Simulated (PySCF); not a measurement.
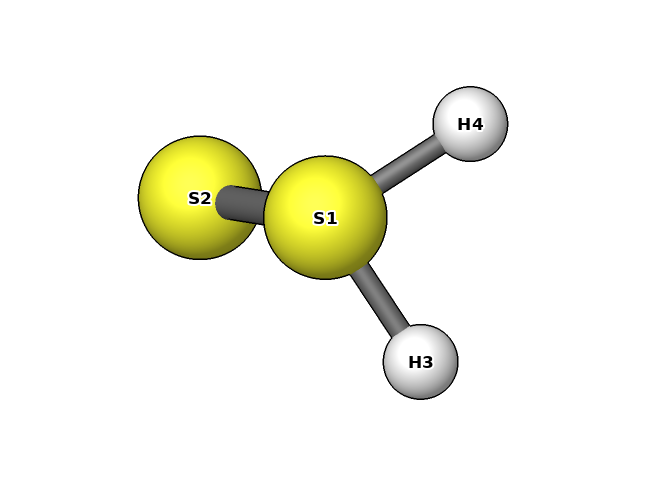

The thickness of each stick grows with its Mayer bond order. The geometry was computed by an optimisation with PBE0/def2-TZVP. Computed with PBE0/def2-TZVP (PySCF 2.14.0).

List the Mayer bond orders of S1–S2, S1–H3 (one bond of each equivalent set).

```
 bond  Mayer order  length (Å)
S1–S2         1.51       1.961
S1–H3         0.87       1.367
```

Timing: the PySCF run behind this (4 atoms in its input) needed 33 s on 2 threads of Arm Neoverse N1. The host was shared with other jobs.
